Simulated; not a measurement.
```xyz
4
Lattice="4.1988 0.0000 0.0000 0.0000 4.1988 0.0000 0.0000 0.0000 4.1988" Properties=species:S:1:pos:R:3 pbc="T T T"
Sr    0.0000    0.0000    0.0000
Mo    0.0000    2.0994    2.0994
Mo    2.0994    0.0000    2.0994
Mo    2.0994    2.0994    0.0000
```

Space group Pm-3m; built by placing these elements on a known structure type; computed pressure about 8 GPa in this cell.

Level of theory: DFT, PAW plane waves, PBE, spin-orbit.

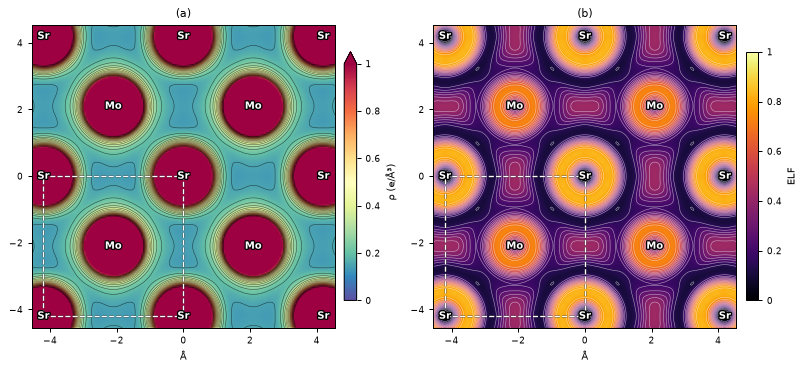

SrMo₃. (a) valence charge density (pseudo); (b) electron localisation function on the (100) plane of the conventional cell.

Core electrons are frozen (PAW), and the valence fields are smoothed inside the atomic spheres.

**What does the map show?**

Atoms in the plane: Sr and Mo.
Sr–Mo (2.97 Å): the density is about 0.19 e/Å³ at the midpoint; the ELF is about 0.10 at the midpoint (no shared electron pair shows on this line).
Between the atoms the lowest density in this plane is 0.14 e/Å³.
The features right at Sr and Mo lie inside the PAW spheres, where the map follows smoothed inner orbitals and isn't to be read closely.

**Metal or insulator at this level of theory?**

It is gapless in this calculation (a metal or semimetal).

Run time: the run behind this (4 atoms in its input) needed 22 s of wall time on 2 threads (processor not recorded). Command: `dft run input.yaml --threads 2 --pin off --max-ram 2560MiB --backend cpu --events-out ev --progress --plain --runs-dir out`. The program was a development build.
